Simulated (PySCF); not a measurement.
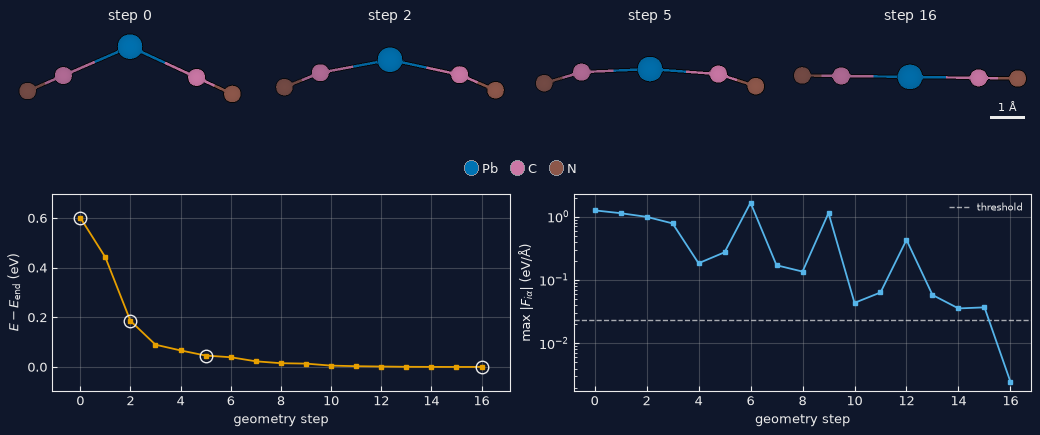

Frames of a relaxation of PbC$_{2}$N$_{2}$ (charge +2), marked on the history of the run. The picture is a ball-and-stick view, seen face on.

Computed with RKS PBE0, Pb def2-SVP with ECP60, C def2-SVP, N def2-SVP; non-relativistic Hamiltonian with scalar-relativistic core potentials; density fitting (PySCF 2.14.0). (symmetry kept (C2v))

### What happens along the run?

The largest move after the best rigid fit is that of the Pb atom, 0.90 Å. Largest moves by element: Pb 0.90 Å, N 0.49 Å, C 0.06 Å. Near-neighbour distances that change, for instance: C–Pb 2.185 → 2.056 Å. Among the angles between lasting bonds that change: C–Pb–C 131.8° → 180.0°. The energy falls by 0.602 eV in 16 geometry steps. Largest force component: 1.3 eV/Å at the start, 0.0025 eV/Å at the end. The run took 34 s on 2 threads of Arm Neoverse V2, on a shared host, peak memory 0.53 GiB. From step 0 to 2: the Pb atom moves most (0.39 Å), energy −0.416 eV. From step 2 to 5: the Pb atom moves most (0.28 Å), energy −0.140 eV. From step 5 to 16: Pb and N atoms move most (0.24 Å), energy −0.046 eV.

| step | E − E(0), eV | largest force component, eV/Å |
| --- | --- | --- |
| 0 | 0.0000 | 1.2564 |
| 1 | -0.1598 | 1.1342 |
| 2 | -0.4162 | 0.9931 |
| 3 | -0.5122 | 0.7823 |
| 4 | -0.5352 | 0.1837 |
| 5 | -0.5559 | 0.2735 |
| 6 | -0.5627 | 1.6597 |
| 7 | -0.5791 | 0.1708 |
| 8 | -0.5867 | 0.1357 |
| 9 | -0.5884 | 1.1428 |
| 10 | -0.5964 | 0.0435 |
| 11 | -0.5988 | 0.0635 |
| 12 | -0.6001 | 0.4303 |
| 13 | -0.6013 | 0.0580 |
| 14 | -0.6016 | 0.0355 |
| 15 | -0.6018 | 0.0369 |
| 16 | -0.6018 | 0.0025 |
